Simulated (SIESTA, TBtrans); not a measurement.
**1 layer of Nb in Pd(100), on the host's in-plane sites: electron transport, first of a series**

Aim: the trend of the conductance over a series that starts from 1 layer of Nb in Pd(100), on the host's in-plane sites. The current runs along the third cell vector; the first and last atoms are layers of the leads.

Main program and level: SIESTA 5.4.2 and TBtrans 5.4.2; PBE, numerical atomic orbitals (DZP), PseudoDojo norm-conserving files converted to PSML; Green functions with half-infinite leads, in the first sound run; inputs show where later runs differ.

In doubt: a PseudoDojo file used here is known to give poor structures and forces, which bears on pressures, cells, forces and phonons.

## Step 1: Starting point

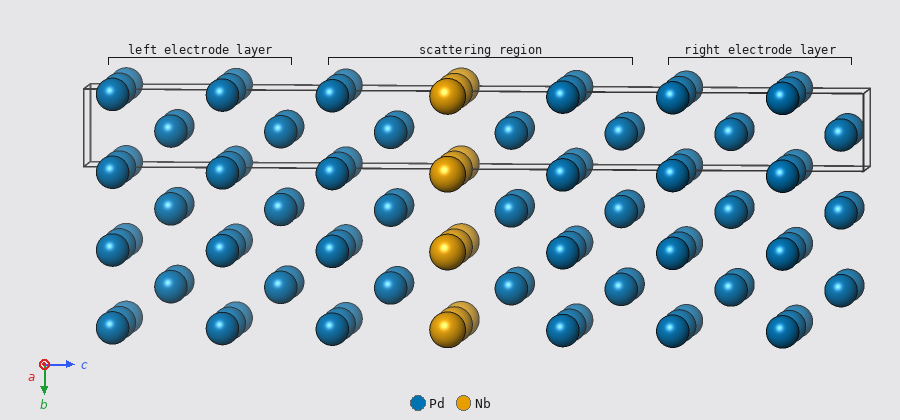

Start, viewed from the side, with the c axis across the page; palladium blue, niobium orange. 2×3×1 cells are drawn. Some periodic images of atoms are drawn too.

The cell holds 14 atoms: 13 Pd and 1 Nb. Cell: a = 2.786 Å, b = 2.786 Å, c = 27.967 Å, α = 90.0°, β = 90.0°, γ = 90.0°. Regions: left electrode layer, 4 atoms (4 Pd); scattering region, 6 atoms (5 Pd and 1 Nb); right electrode layer, 4 atoms (4 Pd). The structure's axis is c.

Structure file:

```xyz
14
Lattice="2.7860 0.0000 0.0000 0.0000 2.7860 0.0000 0.0000 0.0000 27.9673" Properties=species:S:1:pos:R:3 pbc="T T T"
Pd    0.0000    0.0000    0.9850
Pd    1.3930    1.3930    2.9550
Pd    0.0000    0.0000    4.9250
Pd    1.3930    1.3930    6.8950
Pd    0.0000    0.0000    8.8650
Pd    1.3930    1.3930   10.8350
Nb    0.0000    0.0000   12.9987
Pd    1.3930    1.3930   15.1623
Pd    0.0000    0.0000   17.1323
Pd    1.3930    1.3930   19.1023
Pd    0.0000    0.0000   21.0723
Pd    1.3930    1.3930   23.0423
Pd    0.0000    0.0000   25.0123
Pd    1.3930    1.3930   26.9823
```

## Step 2: The electrode

First the electrode alone: a periodic run of one principal layer, saved for the self-energies. Its Fermi level is the reference for all that follows.

The input, ELEC.fdf:

```
SystemLabel ELEC
NumberOfAtoms 4
NumberOfSpecies 2
%block ChemicalSpeciesLabel
  1 46 Pd
  2 41 Nb
%endblock ChemicalSpeciesLabel
LatticeConstant 1.0 Ang
%block LatticeVectors
  2.786001 0.000000 0.000000
  0.000000 2.786001 0.000000
  0.000000 0.000000 7.880000
%endblock LatticeVectors
AtomicCoordinatesFormat Ang
%block AtomicCoordinatesAndAtomicSpecies
  0.000000 0.000000 0.985000 1
  1.393000 1.393000 2.955000 1
  0.000000 0.000000 4.925000 1
  1.393000 1.393000 6.895000 1
%endblock AtomicCoordinatesAndAtomicSpecies
XC.Functional GGA
XC.Authors PBE
PAO.BasisSize DZP
PAO.EnergyShift 0.01 Ry
PAO.SplitNorm 0.15
Mesh.Cutoff 300 Ry
ElectronicTemperature 300 K
Spin non-polarized
MaxSCFIterations 200
SCF.MustConverge true
SCF.DM.Tolerance 0.0001
SCF.H.Tolerance 0.001 eV
SCF.Mixer.Method Pulay
SCF.Mixer.Weight 0.05
SCF.Mixer.History 10
WriteMullikenPop 1
%block kgrid.MonkhorstPack
  10 0 0 0.0
  0 10 0 0.0
  0 0 12 0.0
%endblock kgrid.MonkhorstPack
Diag.ParallelOverK true
TS.HS.Save true
TS.DE.Save true
```

Started as:

```
> OMP_NUM_THREADS=1 mpirun -n 4 siesta ELEC.fdf > s0.lead.out
```

The program printed:

```text
[set-up: chosen lines alone; mixer, timer, moment and ruler lines and repeats of a warning are left out throughout]
                           *  WELCOME TO SIESTA  *
reinit: Reading from file ELEC.fdf
reinit: System Label: ELEC
Semicore shell(s) with  8 electrons included in the valence for Pd
Semicore shell(s) with  8 electrons included in the valence for Nb
%block PAO.Basis                 # Define Basis set
# WARNING: This information might be incomplete!
Pd                    5                    # Species label, number of l-shells
 n=4   0   1                         # n, l, Nzeta
   2.568
   1.000
 n=5   0   2                         # n, l, Nzeta
   7.504      5.540
   1.000      1.000
 n=4   1   1                         # n, l, Nzeta
   2.914
   1.000
 n=5   1   1                         # n, l, Nzeta
   7.504
   1.000
 n=4   2   2                         # n, l, Nzeta
   4.908      3.224
   1.000      1.000
Nb                    5                    # Species label, number of l-shells
 n=4   0   1                         # n, l, Nzeta
   3.051
   1.000
 n=5   0   2                         # n, l, Nzeta
   7.969      5.996
   1.000      1.000
 n=4   1   1                         # n, l, Nzeta
   3.497
   1.000
 n=5   1   1                         # n, l, Nzeta
   7.969
   1.000
 n=4   2   2                         # n, l, Nzeta
   6.142      4.248
   1.000      1.000
%endblock PAO.Basis
siesta: System type = bulk
initatomlists: Number of atoms, orbitals, and projectors:      4    76    72
redata: Spin configuration                          = none
redata: Mesh Cutoff                                 =   300.0000 Ry
redata: Max. number of SCF Iter                     =      200
Total number of electrons:    72.000000
siesta: k-grid: Number of k-points = 660
Attempting to read DM from file... Failed...
InitMesh: MESH = 30 x 30 x 90 = 81000
InitMesh: Mesh cutoff (required, used) =   300.000   320.466 Ry
[...]
iscf     Eharris(eV)        E_KS(eV)     FreeEng(eV)     dDmax    Ef(eV) dHmax(eV)
   scf:    1   -14725.057125   -14742.660327   -14742.678806  0.466434 -4.841971  2.662520
   scf:    2   -14743.026665   -14742.847388   -14742.866077  0.018898 -4.928689  2.325930
   scf:    3   -14743.662097   -14743.442503   -14743.462160  0.126323 -5.528713  0.020586
   scf:    4   -14743.442671   -14743.442655   -14743.462387  0.002523 -5.523329  0.028865
   scf:    5   -14743.442400   -14743.442531   -14743.462497  0.002480 -5.542450  0.002023
   scf:    6   -14743.442509   -14743.442523   -14743.462489  0.000555 -5.545752  0.008647
   scf:    7   -14743.442534   -14743.442532   -14743.462497  0.000511 -5.543015  0.001032
   scf:    8   -14743.442532   -14743.442532   -14743.462497  0.000015 -5.543115  0.000765
SCF Convergence by DM+H criterion
max |DM_out - DM_in|         :     0.0000151583
max |H_out - H_in|      (eV) :     0.0007646490
SCF cycle converged after 8 iterations
[...]
siesta: E_KS(eV) =           -14743.4425
[...]
Max    0.003963    constrained
[...]
siesta: Final energy (eV):
siesta:  Band Struct. =   -2363.093347
siesta:       Kinetic =    4937.401869
siesta:       Hartree =    2874.045470
siesta:         Edftu =       0.000000
siesta:       Eso     =       0.000000
siesta:    Ext. field =       0.000000
siesta:         Exch. =   -2170.449591
siesta:         Corr. =    -130.508241
siesta:     Bulk bias =       0.000000
siesta:   Exch.-corr. =   -2300.957832
siesta:  Ion-electron =  -11146.186158
siesta:       Ion-ion =   -9107.745881
siesta:       Ekinion =       0.000000
siesta: D3 dispersion =       0.000000
siesta:         Total =  -14743.442532
siesta:         Fermi =      -5.543115
[...]
WARNING: BASIS_ENTHALPY and BASIS_HARRIS_ENTHALPY files are deprecated. They will be removed in future releases.
[...]
Mulliken Atomic Populations:
Atom #   charge [q] valence [e]  Species
     1    -0.000000   18.000000  Pd
     2     0.000000   18.000000  Pd
     3    -0.000000   18.000000  Pd
     4     0.000000   18.000000  Pd
--------------------
 Total    -0.000000
[...]
Job completed
Job completed
```

It took 11 s on 4 MPI ranks of Arm Neoverse V2, shared host; peak memory 0.73 GiB.

Numbers from this step:

| Item | Value |
| --- | --- |
| free energy | -14743.4625 eV |
| Fermi energy | -5.543 eV |
| orbitals | 76 |
| largest coupling past the next principal layer | 0 eV |

SIESTA lists orbital radii in bohr. The longest on the lead's atoms, 7.50 bohr, is 3.97 Å, so two such orbitals overlap up to 7.94 Å; the nearest atoms of layers two apart are 10.05 Å apart. The projectors of the pseudopotentials let the Hamiltonian reach a little farther than the overlap.

The open system couples each principal layer to its neighbours alone. The stored Hamiltonian has no element past the next layer.

## Step 3: The junction at zero bias, 14 atoms, case layers 1

This step: PBE, numerical atomic orbitals (DZP), PseudoDojo norm-conserving files converted to PSML; periodic run of the junction (SIESTA 5.4.2).

The junction runs as a periodic cell, and its Hamiltonian is saved for the transmission.

The input, DEV.fdf:

```
SystemLabel DEV
NumberOfAtoms 14
NumberOfSpecies 2
%block ChemicalSpeciesLabel
  1 46 Pd
  2 41 Nb
%endblock ChemicalSpeciesLabel
LatticeConstant 1.0 Ang
%block LatticeVectors
  2.786001 0.000000 0.000000
  0.000000 2.786001 0.000000
  0.000000 0.000000 27.967338
%endblock LatticeVectors
AtomicCoordinatesFormat Ang
%block AtomicCoordinatesAndAtomicSpecies
  0.000000 0.000000 0.985000 1
  1.393000 1.393000 2.955000 1
  0.000000 0.000000 4.925000 1
  1.393000 1.393000 6.895000 1
  0.000000 0.000000 8.865000 1
  1.393000 1.393000 10.835000 1
  0.000000 0.000000 12.998669 2
  1.393000 1.393000 15.162338 1
  0.000000 0.000000 17.132338 1
  1.393000 1.393000 19.102338 1
  0.000000 0.000000 21.072338 1
  1.393000 1.393000 23.042338 1
  0.000000 0.000000 25.012338 1
  1.393000 1.393000 26.982338 1
%endblock AtomicCoordinatesAndAtomicSpecies
XC.Functional GGA
XC.Authors PBE
PAO.BasisSize DZP
PAO.EnergyShift 0.01 Ry
PAO.SplitNorm 0.15
Mesh.Cutoff 300 Ry
ElectronicTemperature 300 K
Spin non-polarized
MaxSCFIterations 200
SCF.MustConverge true
SCF.DM.Tolerance 0.0001
SCF.H.Tolerance 0.001 eV
SCF.Mixer.Method Pulay
SCF.Mixer.Weight 0.05
SCF.Mixer.History 10
WriteMullikenPop 1
%block kgrid.MonkhorstPack
  10 0 0 0.0
  0 10 0 0.0
  0 0 2 0.0
%endblock kgrid.MonkhorstPack
%block TS.Elecs
  Left
  Right
%endblock TS.Elecs
%block TS.Elec.Left
  HS ELEC.TSHS
  DM-init bulk
  chemical-potential Left
  semi-inf-direction -A3
  electrode-position 1
  bulk true
  Eta 0.0001 eV
  Out-of-core true
  tbt.Out-of-core false
%endblock TS.Elec.Left
%block TS.Elec.Right
  HS ELEC.TSHS
  DM-init bulk
  chemical-potential Right
  semi-inf-direction +A3
  electrode-position end -1
  bulk true
  Eta 0.0001 eV
  Out-of-core true
  tbt.Out-of-core false
%endblock TS.Elec.Right
%block TS.ChemPots
  Left
  Right
%endblock TS.ChemPots
%block TS.ChemPot.Left
  mu V/2
  contour.eq
    begin
      C-Left
      T-Left
    end
%endblock TS.ChemPot.Left
%block TS.Contour.C-Left
  part circle
  from -110.0 eV + V/2 to -10 kT + V/2
  points 40
  method g-legendre
%endblock TS.Contour.C-Left
%block TS.Contour.T-Left
  part tail
  from prev to inf
  points 10
  method g-fermi
%endblock TS.Contour.T-Left
%block TS.ChemPot.Right
  mu -V/2
  contour.eq
    begin
      C-Right
      T-Right
    end
%endblock TS.ChemPot.Right
%block TS.Contour.C-Right
  part circle
  from -110.0 eV - V/2 to -10 kT - V/2
  points 40
  method g-legendre
%endblock TS.Contour.C-Right
%block TS.Contour.T-Right
  part tail
  from prev to inf
  points 10
  method g-fermi
%endblock TS.Contour.T-Right
TS.Elecs.Neglect.Principal true
TS.Contours.Eq.Pole 2.5 eV
%block TS.Contours.nEq
  neq
%endblock TS.Contours.nEq
%block TS.Contour.nEq.neq
  part line
  from -|V|/2 - 5 kT to |V|/2 + 5 kT
  delta 0.02 eV
  method mid-rule
%endblock TS.Contour.nEq.neq
Diag.ParallelOverK true
SaveElectrostaticPotential true
DM.UseSaveDM true
SolutionMethod diagon
TS.HS.Save true
```

Started as:

```
> OMP_NUM_THREADS=1 mpirun -n 4 siesta DEV.fdf > s0.scf0.out
```

The program printed:

```text
[set-up: chosen lines alone; mixer, timer, moment and ruler lines and repeats of a warning are left out throughout]
                           *  WELCOME TO SIESTA  *
reinit: Reading from file DEV.fdf
reinit: System Label: DEV
Semicore shell(s) with  8 electrons included in the valence for Pd
Semicore shell(s) with  8 electrons included in the valence for Nb
# WARNING: This information might be incomplete!
siesta: System type = bulk
initatomlists: Number of atoms, orbitals, and projectors:     14   266   252
redata: Spin configuration                          = none
redata: Mesh Cutoff                                 =   300.0000 Ry
redata: Max. number of SCF Iter                     =      200
Total number of electrons:   247.000000
siesta: k-grid: Number of k-points = 116
Attempting to read DM from file... Failed...
InitMesh: MESH = 30 x 30 x 300 = 270000
InitMesh: Mesh cutoff (required, used) =   300.000   318.011 Ry
[...]
iscf     Eharris(eV)        E_KS(eV)     FreeEng(eV)     dDmax    Ef(eV) dHmax(eV)
   scf:    1   -48769.018872   -49349.832283   -49349.871357  0.646556 -4.705740167.311305
   scf:    2   -10427.324159   -37547.185312   -37547.215107  3.833656 -2.487315937.979985
   scf:    3   -49025.255457   -49374.049275   -49374.085880  2.957258 -4.273691 66.075821
   scf:    4   -49570.399530   -49591.792218   -49591.853517  0.521764 -4.651569 32.588973
   scf:    5   -49261.842074   -49517.194358   -49517.249263  0.183644 -4.808771 72.800725
   scf:    6   -49609.197526   -49573.002522   -49573.059176  0.072213 -4.808661 47.070682
   scf:    7   -49603.376757   -49608.545744   -49608.603625  0.100194 -4.783858  4.940902
   scf:    8   -49588.895108   -49602.007537   -49602.068241  0.054015 -4.926239 24.480630
   scf:    9   -49605.568977   -49604.057579   -49604.117976  0.014460 -4.954577 20.644616
   scf:   10   -49207.444085   -49493.862486   -49493.913123  0.231471 -5.259859 85.580805
   scf:   11   -49610.865518   -49558.886096   -49558.942950  0.052760 -5.271829 57.362986
   scf:   12   -49389.260971   -49567.814633   -49567.885095  0.103676 -5.254534 57.093454
   scf:   13   -49600.581130   -49610.260768   -49610.320570  0.131886 -5.321443  7.735786
   scf:   14   -49611.252464   -49610.992398   -49611.052576  0.015107 -5.322080  1.931580
   scf:   15   -49610.895652   -49611.004699   -49611.065184  0.005610 -5.322492  1.663632
   scf:   16   -49611.055432   -49611.038923   -49611.099522  0.006343 -5.323480  1.105938
   scf:   17   -49611.025488   -49611.045981   -49611.106799  0.017459 -5.324224  0.813646
   scf:   18   -49611.050214   -49611.052277   -49611.113113  0.005198 -5.326896  0.417655
   scf:   19   -49611.059969   -49611.057514   -49611.118507  0.010565 -5.325819  0.172414
   scf:   20   -49611.052206   -49611.057041   -49611.118244  0.014988 -5.322841  0.364808
   scf:   21   -49611.059192   -49611.059086   -49611.120352  0.001176 -5.323847  0.336790
   scf:   22   -49611.059972   -49611.059989   -49611.121359  0.001042 -5.324721  0.028926
   scf:   23   -49611.059853   -49611.059939   -49611.121392  0.002138 -5.327012  0.059159
   scf:   24   -49611.059832   -49611.059902   -49611.121437  0.001478 -5.329342  0.012365
   scf:   25   -49611.059872   -49611.059888   -49611.121450  0.000343 -5.329890  0.008321
   scf:   26   -49611.059838   -49611.059863   -49611.121463  0.000306 -5.330455  0.007762
   scf:   27   -49611.059818   -49611.059842   -49611.121473  0.000362 -5.330598  0.004040
   scf:   28   -49611.059815   -49611.059829   -49611.121474  0.000108 -5.330815  0.005315
   scf:   29   -49611.059819   -49611.059824   -49611.121475  0.000053 -5.330847  0.003629
   scf:   30   -49611.059817   -49611.059821   -49611.121476  0.000122 -5.331020  0.001886
   scf:   31   -49611.059817   -49611.059819   -49611.121476  0.000018 -5.331045  0.004958
   scf:   32   -49611.059815   -49611.059817   -49611.121476  0.000076 -5.331168  0.001662
   scf:   33   -49611.059814   -49611.059816   -49611.121476  0.000090 -5.331288  0.001181
   scf:   34   -49611.059816   -49611.059816   -49611.121476  0.000028 -5.331314  0.000677
SCF Convergence by DM+H criterion
max |DM_out - DM_in|         :     0.0000283149
max |H_out - H_in|      (eV) :     0.0006774134
SCF cycle converged after 34 iterations
[...]
siesta: E_KS(eV) =           -49611.0598
[...]
Max    1.132610    constrained
[...]
siesta: Final energy (eV):
siesta:  Band Struct. =   -8023.286300
siesta:       Kinetic =   16532.791525
siesta:       Hartree =   11254.157285
siesta:         Edftu =       0.000000
siesta:       Eso     =       0.000000
siesta:    Ext. field =       0.000000
siesta:         Exch. =   -7383.404428
siesta:         Corr. =    -449.002300
siesta:     Bulk bias =       0.000000
siesta:   Exch.-corr. =   -7832.406728
siesta:  Ion-electron =  -40614.131782
siesta:       Ion-ion =  -28951.470116
siesta:       Ekinion =       0.000000
siesta: D3 dispersion =       0.000000
siesta:         Total =  -49611.059816
siesta:         Fermi =      -5.331314
siesta: Atomic forces (eV/Ang):
siesta:      1   -0.000002   -0.000002    0.021333
siesta:      2    0.000002    0.000002   -0.006655
siesta:      3   -0.000002   -0.000002   -0.013363
siesta:      4    0.000002    0.000002   -0.082568
siesta:      5   -0.000002   -0.000002   -0.151832
siesta:      6    0.000002    0.000002    1.132610
siesta:      7   -0.000001   -0.000001   -0.002579
siesta:      8    0.000001    0.000001   -1.130684
siesta:      9   -0.000002   -0.000002    0.155281
siesta:     10    0.000001    0.000001    0.081031
siesta:     11   -0.000002   -0.000002    0.015582
siesta:     12    0.000002    0.000002    0.006518
siesta:     13   -0.000002   -0.000002   -0.024666
siesta:     14    0.000002    0.000002    0.001534
siesta: ----------------------------------------
siesta:    Tot   -0.000003   -0.000003    0.001542
[...]
WARNING: BASIS_ENTHALPY and BASIS_HARRIS_ENTHALPY files are deprecated. They will be removed in future releases.
[...]
Mulliken Atomic Populations:
Atom #   charge [q] valence [e]  Species
     1    -0.000745   18.000745  Pd
     2     0.001290   17.998710  Pd
     3    -0.000381   18.000381  Pd
     4     0.001305   17.998695  Pd
     5    -0.035519   18.035519  Pd
     6    -0.022988   18.022988  Pd
     7     0.114313   12.885687  Nb
     8    -0.023049   18.023049  Pd
     9    -0.035604   18.035604  Pd
    10     0.001399   17.998601  Pd
    11    -0.000483   18.000483  Pd
    12     0.001626   17.998374  Pd
    13    -0.000508   18.000508  Pd
    14    -0.000657   18.000657  Pd
--------------------
 Total    -0.000000
[...]
Job completed
Job completed
```

Elapsed: 1.7 min, on 4 MPI ranks; peak memory 0.96 GiB.

This step gave:

```yaml
free_energy: -49611.1215 eV
fermi_energy: -5.331 eV
orbitals: 266
lead_step: 0.001781 eV
```

This run is periodic; the leads' self-energies come in only at the next step. Counted from each run's Fermi level, the end layer's on-site energies lie 0.0018 eV from those of the bulk electrode, a small step on average. The largest force on an atom between the electrode layers is 1.1 eV/Å, so this geometry lies well off its minimum at this level.

[end of part 1 of 3]

[Logs are printed without paths, hosts, clocks, repeated set-up lines and the standing remarks that a program may print on its own settings, such as how far it seeks lower states.]

[Hosts, paths, dates, database ids (printed as entryN), source tags and the programs' standing remarks are cut or masked in the printed files.]

[The hand estimate by Mott's formula is printed only where it lies within 25 % of the full integral.]
